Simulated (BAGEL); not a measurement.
# A workflow on AlH5S (Al(H2S)H3)

Aim: a single-point energy (HF/6-31G*), then a single-point energy (NEVPT2(2,2)/6-31G*) of AlH5S (Al(H2S)H3). 

The results are computed with BAGEL 1.2.2.

2 further runs of the same task are left out: 2 set aside as unsound or not needed.

**1. The molecule**

The species is AlH5S (7 atoms), meant as a singlet with charge 0. SMILES: `[H][Al]([H])([H])<-[SH2]`. The S2–H3 distance was set to 3.996 Å, away from the relaxed value. At this shape a bond of the SMILES string is far longer than usual.

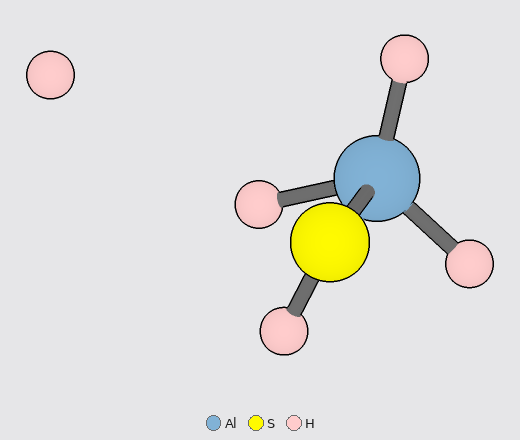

The structure, seen from a chosen angle (aluminium light blue, sulfur yellow, hydrogen pink).

**2. The energy at HF/6-31G(d) (density fitting with svp-jkfit, spherical functions) (run 1)**

input.json

```json
{ "bagel" : [

{
  "title" : "molecule",
  "basis" : "6-31gs.json",
  "df_basis" : "svp-jkfit",
  "angstrom" : false,
  "geometry" : [
    { "atom" : "Al", "xyz" : [ -1.11824165, -5.26503588, -2.01129410 ] },
    { "atom" : "S", "xyz" : [ -1.07661099, -5.32167097,  2.65727429 ] },
    { "atom" : "H", "xyz" : [  0.96867361,  1.94666357,  2.80677242 ] },
    { "atom" : "H", "xyz" : [ -3.52817159, -4.75239097,  2.69032560 ] },
    { "atom" : "H", "xyz" : [  1.81527469, -5.19931120, -2.34587011 ] },
    { "atom" : "H", "xyz" : [ -2.62235027, -2.69268398, -2.07681090 ] },
    { "atom" : "H", "xyz" : [ -2.61974244, -7.78901078, -2.31837459 ] }
  ]
},
{ "title" : "hf" },
{ "title" : "print", "file" : "orbitals.molden", "orbitals" : true }

]}
```

The basis set 6-31G* is read from a file made from the Basis Set Exchange's data (not shown).

On the command line:

```console
BAGEL_NUM_THREADS=1 BAGEL input.json > input.out
```

Standard output:

```text
* using 1 threads per process

  ===============================================================
  ===============================================================

  *** Geometry ***

  { "atom" : "Al", "xyz" : [     -1.118242,     -5.265036,     -2.011294 ] },
  { "atom" : "S", "xyz" : [     -1.076611,     -5.321671,      2.657274 ] },
  { "atom" : "H", "xyz" : [      0.968674,      1.946664,      2.806772 ] },
  { "atom" : "H", "xyz" : [     -3.528172,     -4.752391,      2.690326 ] },
  { "atom" : "H", "xyz" : [      1.815275,     -5.199311,     -2.345870 ] },
  { "atom" : "H", "xyz" : [     -2.622350,     -2.692684,     -2.076811 ] },
  { "atom" : "H", "xyz" : [     -2.619742,     -7.789011,     -2.318375 ] },

  Number of auxiliary basis functions:      346

  Since a DF basis is specified, we compute 2- and 3-index integrals:
    o Being stored without compression. Storage requirement is 0.006 GB

  Number of basis functions:       46
  Number of electrons      :       34

    * METHOD: MOLECULE                             0.09

  *** RHF ***

  === Nuclear Repulsion ===
    80.0164775430

      * DIIS with orbital gradients will be used.

  === RHF iteration (6-31gs.json) ===
      0       -641.86030836          0.01153832           0.02
      1       -641.58871867          0.02287814           0.02
      2       -641.99752484          0.00557680           0.02
      3       -642.00099482          0.00468557           0.02
      4       -642.00759147          0.00205886           0.02
      5       -642.00920021          0.00013675           0.02
      6       -642.00921202          0.00005888           0.02
      7       -642.00921529          0.00001985           0.02
      8       -642.00921582          0.00000996           0.02
      9       -642.00921602          0.00000686           0.02
     10       -642.00921617          0.00000474           0.02
     11       -642.00921626          0.00000242           0.02
     12       -642.00921627          0.00000066           0.02
     13       -642.00921627          0.00000024           0.01
     14       -642.00921627          0.00000007           0.02
     15       -642.00921627          0.00000003           0.02
     16       -642.00921627          0.00000002           0.02
     17       -642.00921627          0.00000001           0.02
     18       -642.00921627          0.00000001           0.02
    * SCF iteration converged.

    * Permanent dipole moment:
           (    0.043923,    -1.322215,    -1.083231) a.u.

    * METHOD: HF                                   0.36

    * METHOD: PRINT                                0.00

  ===============================================================
```

Wall time 0.62 s (1 thread of Arm Neoverse V2, shared host).

**3. A single-point energy at NEVPT2(2,2)/6-31G(d) (density fitting with svp-jkfit, spherical functions, 2 states averaged) (run 2)**

Edit input.json of step 2 so:

```diff
@@ -6,3 +6,2 @@
   "df_basis" : "svp-jkfit",
-  "angstrom" : false,
   "geometry" : [
@@ -18,3 +17,4 @@
 { "title" : "hf" },
-{ "title" : "print", "file" : "orbitals.molden", "orbitals" : true }
+{ "title" : "casscf", "nstate" : 2, "nact" : 2, "nclosed" : 16, "active" : [17, 18], "maxiter" : 200, "natocc" : "true" },
+{ "title" : "nevpt2", "nstate" : 2, "nact" : 2, "nclosed" : 16, "active" : [17, 18], "maxiter" : 200, "natocc" : "true", "ncore" : 10 }
```

The basis set 6-31G* is read from a file made from the Basis Set Exchange's data (not shown).

On the command line:

```console
BAGEL_NUM_THREADS=1 BAGEL input.json > input.out
```

Standard output:

```text
* using 1 threads per process

  ===============================================================
  ===============================================================

  *** Geometry ***

  { "atom" : "Al", "xyz" : [     -1.118242,     -5.265036,     -2.011294 ] },
  { "atom" : "S", "xyz" : [     -1.076611,     -5.321671,      2.657274 ] },
  { "atom" : "H", "xyz" : [      0.968674,      1.946664,      2.806772 ] },
  { "atom" : "H", "xyz" : [     -3.528172,     -4.752391,      2.690326 ] },
  { "atom" : "H", "xyz" : [      1.815275,     -5.199311,     -2.345870 ] },
  { "atom" : "H", "xyz" : [     -2.622350,     -2.692684,     -2.076811 ] },
  { "atom" : "H", "xyz" : [     -2.619742,     -7.789011,     -2.318375 ] },

  Number of auxiliary basis functions:      346

  Since a DF basis is specified, we compute 2- and 3-index integrals:
    o Being stored without compression. Storage requirement is 0.006 GB

  Number of basis functions:       46
  Number of electrons      :       34

    * METHOD: MOLECULE                             0.09

  *** RHF ***

  === Nuclear Repulsion ===
    80.0164775430

      * DIIS with orbital gradients will be used.

  === RHF iteration (6-31gs.json) ===
      0       -641.86030836          0.01153832           0.02
      1       -641.58871867          0.02287814           0.02
      2       -641.99752484          0.00557680           0.02
      3       -642.00099482          0.00468557           0.02
      4       -642.00759147          0.00205886           0.02
      5       -642.00920021          0.00013675           0.02
      6       -642.00921202          0.00005888           0.02
      7       -642.00921529          0.00001985           0.02
      8       -642.00921582          0.00000996           0.02
      9       -642.00921602          0.00000686           0.02
     10       -642.00921617          0.00000474           0.02
     11       -642.00921626          0.00000242           0.02
     12       -642.00921627          0.00000066           0.02
     13       -642.00921627          0.00000024           0.02
     14       -642.00921627          0.00000007           0.02
     15       -642.00921627          0.00000003           0.02
     16       -642.00921627          0.00000002           0.02
     17       -642.00921627          0.00000001           0.02
     18       -642.00921627          0.00000001           0.02
    * SCF iteration converged.

    * Permanent dipole moment:
           (    0.043923,    -1.322215,    -1.083231) a.u.

    * METHOD: HF                                   0.36

  ---------------------------
      CASSCF calculation
  ---------------------------

    ==== Active orbitals : =====
         Orbital 17
         Orbital 18
    ============================

    * nstate   :      2
    * nclosed  :     16
    * nact     :      2
    * nvirt    :     28
  === CASSCF iteration (6-31gs.json) ===

    * Using the second-order algorithm

      0  0      -642.15735925     9.29e-03      0.01
      0  1      -641.88318418     0.00e+00      0.01

      1  0      -642.16465112     6.47e-04      0.11
      1  1      -641.89595865     0.00e+00      0.11

      2  0      -642.15125926     1.86e-03      0.10
      2  1      -641.91016555     0.00e+00      0.10

      3  0      -642.15792393     5.25e-05      0.09
      3  1      -641.90418183     0.00e+00      0.09

      4  0      -642.15918799     1.67e-05      0.08
      4  1      -641.90292855     0.00e+00      0.08

      5  0      -642.15934367     8.49e-06      0.09
      5  1      -641.90277356     0.00e+00      0.09

      6  0      -642.15938408     3.96e-06      0.08
      6  1      -641.90273330     0.00e+00      0.08

      7  0      -642.15940226     1.83e-06      0.09
      7  1      -641.90271515     0.00e+00      0.09

      8  0      -642.15941062     8.45e-07      0.09
      8  1      -641.90270680     0.00e+00      0.09

      9  0      -642.15941446     3.89e-07      0.09
      9  1      -641.90270296     0.00e+00      0.09

     10  0      -642.15941624     1.79e-07      0.09
     10  1      -641.90270118     0.00e+00      0.09

     11  0      -642.15941705     8.25e-08      0.09
     11  1      -641.90270037     0.00e+00      0.09

     12  0      -642.15941743     3.80e-08      0.08
     12  1      -641.90269999     0.00e+00      0.08

     13  0      -642.15941760     1.75e-08      0.08
     13  1      -641.90269982     0.00e+00      0.08

     14  0      -642.15941768     8.03e-09      0.08
     14  1      -641.90269974     0.00e+00      0.08

    * Second-order optimization converged. *

     guess   0:   closed ..                   open 11
     guess   1:   closed 1.                   open ..

  === FCI iteration ===

      0  0      -642.15941766     4.11e-05      0.00
      0  1      -641.90269771     3.53e-04      0.00

      1  0 *    -642.15941768     1.57e-16      0.00
      1  1 *    -641.90269974     1.89e-16      0.00

     * ci vector, state   0, <S^2> = 0.0000
       ab     0.7059641612
       ba     0.7059641612
       2.     0.0568258670

     * ci vector, state   1, <S^2> = 0.0000
       2.    -0.9983799323

    * METHOD: CASSCF                               1.28

    * freezing 10 orbitals

  === DF-NEVPT2 calculation ===

    * 3-index integral transformation done
    * assembly done

      NEVPT2 state 0 correlation energy:   -0.1845337484      0.02

          (+0)     -0.1231086060
          (+0)'    -0.0169330262
          (+1)     -0.0096515469
          (+1)'    -0.0071510988
          (+2)     -0.0000488664
          (-1)     -0.0228688276
          (-1)'    -0.0046674194
          (-2)     -0.0001043570

      NEVPT2 state 0 total energy:       -642.3439514268

    * METHOD: NEVPT2                               0.05

  ===============================================================
```

Wall time 1.9 s (1 thread of Arm Neoverse V2, shared host).

**4. Summary of results**

| quantity | value |
| --- | --- |
| run 1, HF/6-31G*: total energy | -642.00922 Eh |
| run 1, HF/6-31G*: dipole moment | 4.35 D |
| run 1, HF/6-31G*: HOMO energy | -8.93 eV |
| run 1, HF/6-31G*: LUMO energy | -4.87 eV |
| run 1, HF/6-31G*: HOMO–LUMO gap | 4.06 eV |
| run 2, NEVPT2(2,2)/6-31G*: energy of root 0 | -642.34395 Eh |

**Reading.** One bond (run 1, HF/6-31G*) is far stretched, which a spin-restricted single reference describes badly; a broken-symmetry solution may lie lower.
